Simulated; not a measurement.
## Run report: CH$_{4}$ClFN$_{2}$Si, single-point calculation

- system: CH$_{4}$ClFN$_{2}$Si, multiplicity 4
- method: UKS SVWN5/aug-cc-pVDZ

The geometry comes from this level: PBE0-D4/def2-TZVP.

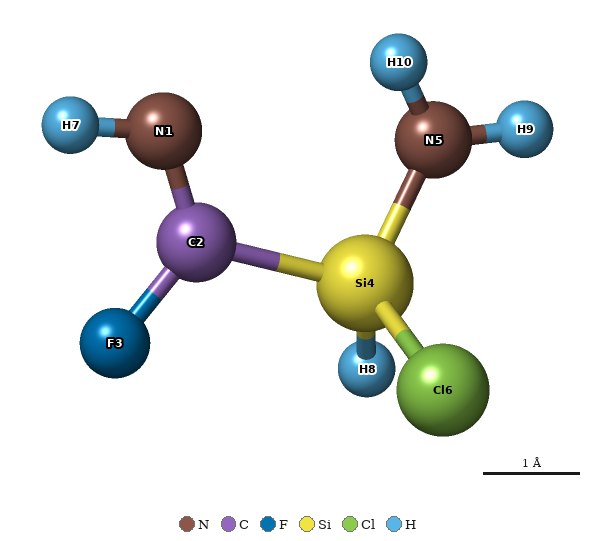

*The input geometry (ball-and-stick view, seen at a tilt; atoms are numbered from 1 in the order of the input).*

Bond lengths as drawn: Cl–Si 2.06 Å, C–F 1.35 Å, C–N 1.25 Å, C–Si 1.89 Å, H–N 1.01 to 1.02 Å, H–Si 1.48 Å and N–Si 1.69 Å.

Input
```yaml
crystal:
  periodic: [false, false, false]
  atoms:
    - {symbol: N, position_ang: [1.536713, -1.057103, -0.197726]}
    - {symbol: C, position_ang: [0.527786, -0.706507, -0.841859]}
    - {symbol: F, position_ang: [0.314522, -1.091413, -2.122636]}
    - {symbol: Si, position_ang: [-0.793217, 0.440129, -0.114685]}
    - {symbol: N, position_ang: [-0.436302, 0.493304, 1.532012]}
    - {symbol: Cl, position_ang: [-0.624031, 2.214649, -1.150449]}
    - {symbol: H, position_ang: [2.170006, -1.648294, -0.738475]}
    - {symbol: H, position_ang: [-2.163049, -0.037432, -0.385136]}
    - {symbol: H, position_ang: [-0.960898, 1.032549, 2.198856]}
    - {symbol: H, position_ang: [0.511569, 0.309018, 1.823098]}
basis:
  gaussian: {orbitals: aug-cc-pVDZ, point_charges: [{charge: 0.50, position_ang: [6.837, 0.228, -0.287]}]}
magnetization: {spin_polarized: true, initial_magnetization: 3}
hamiltonian: {xc: {name: SVWN5}, pseudopotentials: {relativity: scalar}}
output: {forces: true}
```

Hardware: 4 threads of Intel Xeon, 15 GiB of memory available, shared host.

Command:
```bash
dft run in.yaml --threads 4 --pin off --events-out ev --progress --plain --max-ram 10444MiB
```

What the program printed
```
Error: a molecule whose nuclei and cores have a total charge of 64 cannot have a net charge of 0 together with 3 unpaired electrons
```

What the run reported

| quantity | value |
| --- | --- |
| outcome | refused by the program |

A setting was made wrong on purpose: the charge and multiplicity don't fit the number of electrons. The program refused the input: “a molecule whose nuclei and cores have a total charge of 64 cannot have a net charge of 0 together with 3 unpaired electrons”

Time and hardware: the run behind this (10 atoms in its input) lasted 0.05 s of wall time on 4 threads of Intel Xeon 6975P-C. The machine was shared, and the program was a development build.
